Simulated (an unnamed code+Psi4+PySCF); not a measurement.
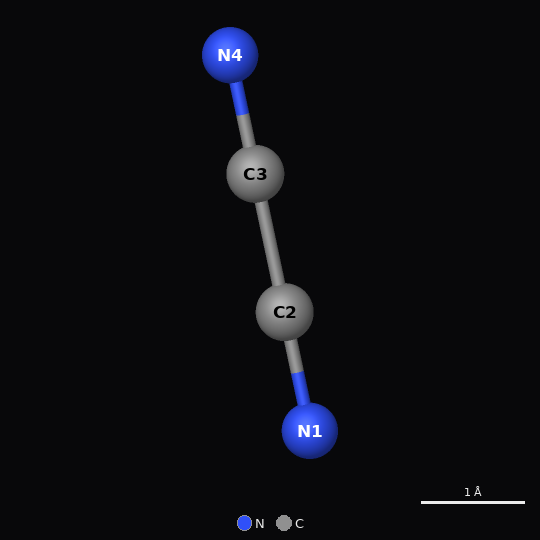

State: charge +1, doublet. Geometry: a fixed input geometry, not necessarily a minimum. Basis: cc-pVTZ. Computed at fixed atoms with the unnamed code. R, U and RO name restricted, unrestricted and restricted open-shell orbitals; core potentials come with def2 and Stuttgart sets past Kr, some runs use density fitting (about 1 meV), and each entry rests on the lowest determinant that the runs found.

```xyz
4
charge 1, multiplicity 2
N     0.0000    0.0000    1.8759
C     0.0000    0.0000    0.6906
C     0.0000    0.0000   -0.6906
N     0.0000    0.0000   -1.8759
```

Give total energies (hartree), correlation energies and ⟨S²⟩ of the determinant for RO-CCSD(T) (4 frozen); RO-MP2 (4 frozen); U-CCSD(T) (4 frozen); U-MP2 (4 frozen).

| method | energy (Eh) | correlation (mEh) | ⟨S²⟩ |
| --- | --- | --- | --- |
| U-MP2 (4 frozen) | -184.7798 | -571.8 | 1.22 |
| RO-MP2 (4 frozen) | -184.8108 | -625.6 | 0.75 |
| U-CCSD(T) (4 frozen) | -184.8641 | -656.0 | 1.22 |
| RO-CCSD(T) (4 frozen) | -184.8647 | -679.5 | 0.75 |
